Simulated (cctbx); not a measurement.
# Structure factors of CsCdCl₃: free atoms against the crystal

CsCdCl₃ (space group Pm3̄m, No. 221), a = 5.314 Å. Static structure factors of the conventional cell, from a density by PBE in GPAW (a 450 eV cutoff and 4 × 4 × 4 k-points), are set against those of free spherical atoms at the same places. The cell and the atoms were relaxed with PBE first. The right panel gives the relative changes of the structure factors for X-rays and for electrons, without the weakest reflections.

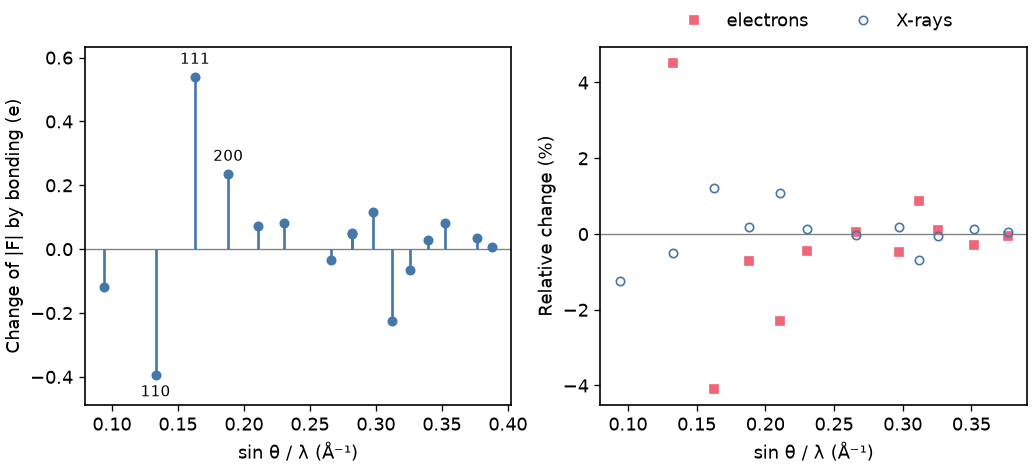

Among the reflections shown the largest change is on 111: |F| goes from 44.80 to 45.34 e, a change of +1.2 %. Electrons feel the nuclei and the electrons together, and at low angles the two nearly cancel, so the same change of density weighs more: for electrons the structure factor of 110 changes by 4.5 %, for X-rays by −0.5 %.

| reflection | d (Å) | free atoms (e) | crystal (e) | change (e) |
| --- | --- | --- | --- | --- |
| 100 | 5.314 | 9.54 | 9.42 | −0.118 |
| 110 | 3.758 | 77.24 | 76.85 | −0.394 |
| 111 | 3.068 | 44.80 | 45.34 | 0.538 |
| 200 | 2.657 | 121.41 | 121.64 | 0.234 |
| 210 | 2.377 | 6.74 | 6.81 | 0.073 |
| 211 | 2.170 | 67.86 | 67.95 | 0.081 |
| 220 | 1.879 | 105.68 | 105.64 | −0.034 |
| 221 | 1.771 | 5.21 | 5.26 | 0.049 |

The run says nothing on whether this crystal structure is the stable one.

Values given without a source come from calculations.

Wall times in the study that this comes from, which may hold more runs than are used here (CsCdCl3), on shared hosts:

| program | run | level | atoms | k-mesh | cutoff | hardware | wall time |
| --- | --- | --- | --- | --- | --- | --- | --- |
| GPAW | SCF and density | PBE | 5 | 4×4×4 | 450 eV | 4 MPI ranks of AMD EPYC 7B13 (Zen 3) | 9.5 s |
| cctbx | structure factors | – | – | – | – | 1 thread of AMD EPYC 7B13 (Zen 3) | 0.35 s |

Each time is that of one step. Some steps read the files of earlier runs, which need not all be listed here.
